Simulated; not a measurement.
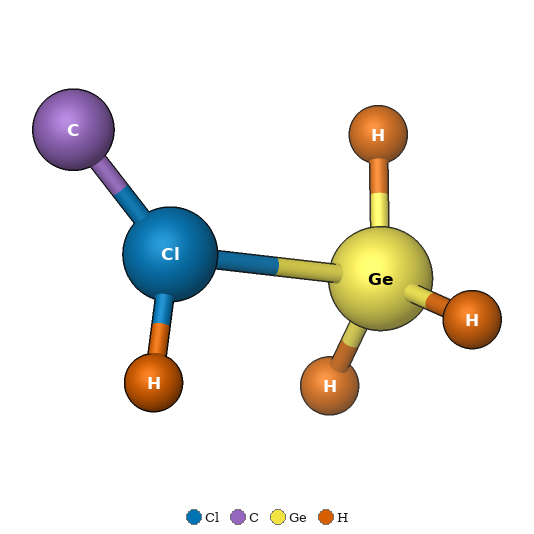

State: charge +1, singlet. The computed structure is the end point of a PBE0-D4/def2-TZVP optimisation. No frequency run is at hand to confirm it as a minimum. Properties computed with RKS PBE0-D4/def2-TZVPP.

Predict the main results.

The species is CH4ClGe(+).
- HOMO energy (Kohn–Sham orbital): −11.58 eV
- LUMO energy (Kohn–Sham orbital): −8.23 eV
- HOMO–LUMO gap: 3.36 eV
- dispersion correction: −9.0 kJ/mol

Run time: the PBE0-D4/def2-TZVPP run behind this (7 atoms in its input) took 3.2 s on 2 threads of Arm Neoverse V1. The host was shared, and the program was a development build.
